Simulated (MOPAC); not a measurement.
# CH9FN2OSi2 (SMILES CO[SiH](N)[SiH](N)F): PM7

Aim: the vertical ionisation energy of CH9FN2OSi2 at PM7, from 2 runs. 

The results are computed with MOPAC 23.2.5.

9 further runs of the same task are left out: 1 that didn't finish, 8 set aside as unsound or not needed.

**1. The structure to begin with**

CH9FN2OSi2 has 16 atoms, charge 0, and is taken as a singlet. SMILES: `CO[SiH](N)[SiH](N)F`. The shape was relaxed beforehand at PM7. This is one conformer, not always the lowest.

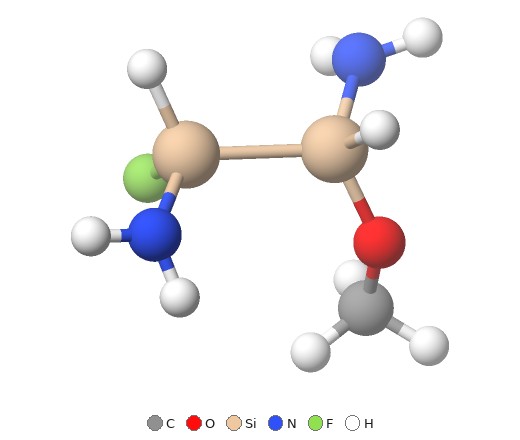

Viewed from a chosen angle; carbon grey, oxygen red, silicon light orange, nitrogen blue, fluorine green, hydrogen white.

**2. The harmonic vibrations at PM7**

Input file input.mop:

```
THERMO(200,600,200) FORCE PM7 THREADS=1 AUX(PRECISION=6)
CH9FN2OSi2

C -0.915832 1 -1.332065 1 -1.634449 1
O 0.343263 1 -1.097356 1 -1.071890 1
Si 1.043206 1 0.100653 1 -0.274496 1
N 1.467797 1 1.513871 1 -1.255662 1
Si -0.114141 1 0.833043 1 1.490357 1
N -0.453963 1 -0.473908 1 2.624785 1
F -1.449960 1 1.456023 1 0.901024 1
H -0.740252 1 -2.163654 1 -2.340112 1
H -1.623639 1 -1.652078 1 -0.854547 1
H -1.309054 1 -0.461693 1 -2.178338 1
H 2.305460 1 -0.538549 1 0.124261 1
H 2.175546 1 1.406148 1 -1.970917 1
H 0.755384 1 2.154964 1 -1.578973 1
H 0.578903 1 1.891363 1 2.240173 1
H -0.842476 1 -1.350394 1 2.301043 1
H -0.820559 1 -0.252593 1 3.541308 1
```

Launch:

```
$ mopac input.mop
```

input.out:

```text
MOPAC v23.2.5
PM7 CALCULATION RESULTS
[...]
           Empirical Formula: C H9 N2 O Si2 F  =    16 atoms
      MOLECULAR POINT GROUP   :   C1
[...]
 DIPOLE           X         Y         Z       TOTAL
 POINT-CHG.     1.246    -0.481     0.292     1.367
 HYBRID        -2.574     0.092    -0.267     2.590
 SUM           -1.328    -0.390     0.025     1.385
          GRADIENT NORM =   0.09195
[...]
          ZERO POINT ENERGY      66.127 KCAL/MOL
[...]
 FREQUENCY            27.48         Si 5 -- N  6         +13.6% (999.0%)      0.2%
[...]
 FREQUENCY            53.15         C  1 -- H 10         +30.2% (999.0%)      4.0%
[...]
 FREQUENCY          2744.67         N  6 -- H 15         +40.1% ( 64.9%)     98.0%
[...]
 FREQUENCY          2745.23         N  4 -- H 13         +40.2% ( 64.9%)     98.0%
[...]
 FREQUENCY          2792.01         N  6 -- H 16         +48.6% ( 68.4%)     98.0%
[...]
 FREQUENCY          2794.03         N  4 -- H 12         +48.3% ( 68.2%)     98.0%
[...]
   TEMP. (K)   PARTITION FUNCTION   H.O.F.    ENTHALPY  HEAT CAPACITY ENTROPY
                                   KCAL/MOL   CAL/MOLE    CAL/K/MOL  CAL/K/MOL
 298.00  VIB.     0.1066D+05                  5502.4841    33.3074    36.8953
         ROT.     0.5212D+06                   888.2803     2.9808    29.1402
         INT.     0.5558D+10                  6390.7644    36.2882    66.0355
         TRA.     0.1606D+28                  1480.4672     4.9680    40.7244
         TOT.                     -197.150    7871.2316    41.2562   106.7599
 200.00  VIB.     0.4521D+03                  2653.7978    24.6356    25.4185
         ROT.     0.2866D+06                   596.1613     2.9808    27.9516
[...]
           FORCE CONSTANT IN CARTESIAN COORDINATES (Millidynes/A)
    ATOM   CHEMICAL       X               Y               Z
   NUMBER   SYMBOL  FORCE CONSTANT  FORCE CONSTANT  FORCE CONSTANT
      1       C        7.198357        6.096308        6.085080
      2       O        8.122307        2.231780        0.716399
      3      Si        5.332714        4.970673        4.869541
      4       N        2.762109        4.388114        6.697955
      5      Si        5.839028        4.917833        5.288527
      6       N        2.182930        4.910729        6.820972
      7       F        3.881139        1.541594        0.536731
      8       H        1.052857        3.427852        0.884345
      9       H        1.241253        0.653532        3.479047
     10       H        1.338897        2.126160        1.896361
[...]
 * JOB ENDED NORMALLY *
[...]
```

Run time: 1.4 s. Hardware: 1 thread of AMD EPYC 7R43 (Zen 3), shared host.

**3. The doublet cation: the energy at PM7**

Input file calc.mop:

```
pm7 doublet 1scf disp uhf charge=1 threads=1 aux(precision=6)
CH9FN2OSi2

C     -0.915832 1    -1.332065 1    -1.634449 1
O      0.343263 1    -1.097356 1    -1.071890 1
Si     1.043206 1     0.100653 1    -0.274496 1
N      1.467797 1     1.513871 1    -1.255662 1
Si    -0.114141 1     0.833043 1     1.490357 1
N     -0.453963 1    -0.473908 1     2.624785 1
F     -1.449960 1     1.456023 1     0.901024 1
H     -0.740252 1    -2.163654 1    -2.340112 1
H     -1.623639 1    -1.652078 1    -0.854547 1
H     -1.309054 1    -0.461693 1    -2.178338 1
H      2.305460 1    -0.538549 1     0.124261 1
H      2.175546 1     1.406148 1    -1.970917 1
H      0.755384 1     2.154964 1    -1.578973 1
H      0.578903 1     1.891363 1     2.240173 1
H     -0.842476 1    -1.350394 1     2.301043 1
H     -0.820559 1    -0.252593 1     3.541308 1
```

Launch:

```
$ mopac calc.mop
```

calc.out:

```text
MOPAC v23.2.5
PM7 CALCULATION RESULTS
[...]
           Empirical Formula: C H9 N2 O Si2 F  =    16 atoms
      MOLECULAR POINT GROUP   :   C1
[...]
     SCF FIELD WAS ACHIEVED
[...]
                              SUM =         10.99346 KCAL/MOL = FINAL HEAT OF FORMATION
          TOTAL ENERGY            =      -1576.09455 EV
          ELECTRONIC ENERGY       =      -5664.12000 EV
          CORE-CORE REPULSION     =       4088.02544 EV
          COSMO AREA              =        165.44 SQUARE ANGSTROMS
          COSMO VOLUME            =        168.55 CUBIC ANGSTROMS
          IONIZATION POTENTIAL    =         13.678692 EV
          ALPHA SOMO LUMO (EV)    =        -13.696 -5.004
          BETA  SOMO LUMO (EV)    =        -13.679 -8.450
          NO. OF ALPHA ELECTRONS  =         22
          NO. OF BETA  ELECTRONS  =         21
          MOLECULAR WEIGHT        =        140.2643         POINT GROUP:  C1
[...]
                             CARTESIAN COORDINATES
   1    C       -0.915832000    -1.332065000    -1.634449000
   2    O        0.343263000    -1.097356000    -1.071890000
   3   Si        1.043206000     0.100653000    -0.274496000
   4    N        1.467797000     1.513871000    -1.255662000
   5   Si       -0.114141000     0.833043000     1.490357000
   6    N       -0.453963000    -0.473908000     2.624785000
   7    F       -1.449960000     1.456023000     0.901024000
   8    H       -0.740252000    -2.163654000    -2.340112000
   9    H       -1.623639000    -1.652078000    -0.854547000
  10    H       -1.309054000    -0.461693000    -2.178338000
  11    H        2.305460000    -0.538549000     0.124261000
  12    H        2.175546000     1.406148000    -1.970917000
  13    H        0.755384000     2.154964000    -1.578973000
[...]
              NET ATOMIC CHARGES AND DIPOLE CONTRIBUTIONS
  ATOM NO.   TYPE          CHARGE      No. of ELECS.   s-Pop       p-Pop       d-Pop
    1          C          -0.105706        4.1057     1.08491     3.02080
    2          O          -0.456129        6.4561     1.73540     4.72073
    3         Si           0.335191        3.6648     0.84682     2.55339     0.26460
    4          N          -0.098490        5.0985     1.54877     3.54972
    5         Si           0.401126        3.5989     0.84172     2.50492     0.25224
    6          N          -0.686123        5.6861     1.55845     4.12768
    7          F          -0.342877        7.3429     1.92410     5.41878
    8          H           0.177302        0.8227     0.82270
    9          H           0.156555        0.8434     0.84344
   10          H           0.134604        0.8654     0.86540
   11          H           0.149661        0.8503     0.85034
   12          H           0.297804        0.7022     0.70220
[...]
 DIPOLE           X         Y         Z       TOTAL
 POINT-CHG.     5.218     2.412    -4.129     7.078
 HYBRID        -1.733     0.011    -1.464     2.269
 SUM            3.486     2.423    -5.593     7.022
[...]
 * JOB ENDED NORMALLY *
[...]
```

It took 0.08 s on 1 thread of AMD EPYC 7R43 (Zen 3), shared host.

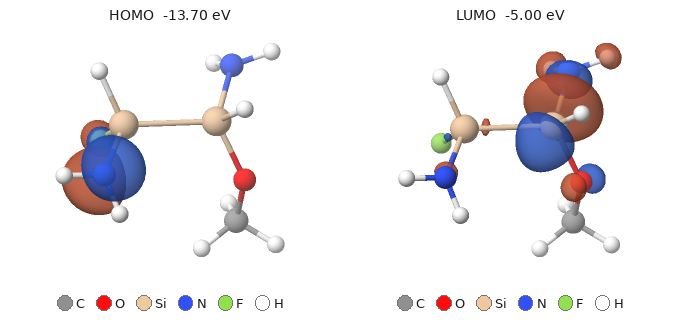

Frontier orbitals of this run (spin up), surfaces at ±0.2 Å^-3/2.

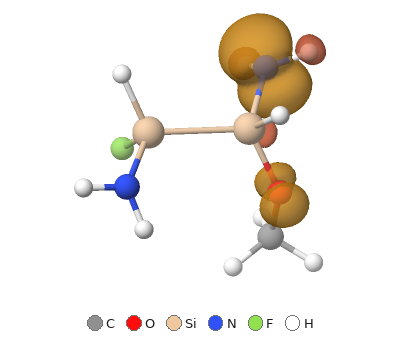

Spin density, surfaces at ±0.03 e/Å³.

**4. What came out**

At PM7:

| quantity | value |
| --- | --- |
| run 2, PM7: heat of formation | -197.1 kcal/mol |
| run 2, PM7: lowest harmonic wavenumber | 27 cm⁻¹ |
| run 2, PM7: highest harmonic wavenumber | 2794 cm⁻¹ |
| run 2, PM7: zero-point energy | 276.7 kJ/mol |
| doublet cation: total energy | -57.92041 Eh |
| doublet cation: HOMO energy (over α and β) | -13.68 eV |
| doublet cation: LUMO energy (over α and β) | -8.45 eV |
| doublet cation: dispersion energy | -5.82 kJ/mol |
| doublet cation: heat of formation | 11.0 kcal/mol |
| doublet cation: ⟨S²⟩ | 0.764 |
| vertical ionisation energy (to the doublet cation) | 9.026 eV |

**Reading.** The vertical ionisation energy comes to 9.03 eV (208 kcal/mol). All 42 modes (run 2, PM7) are real, though the softest (27 cm⁻¹) is within numerical noise.
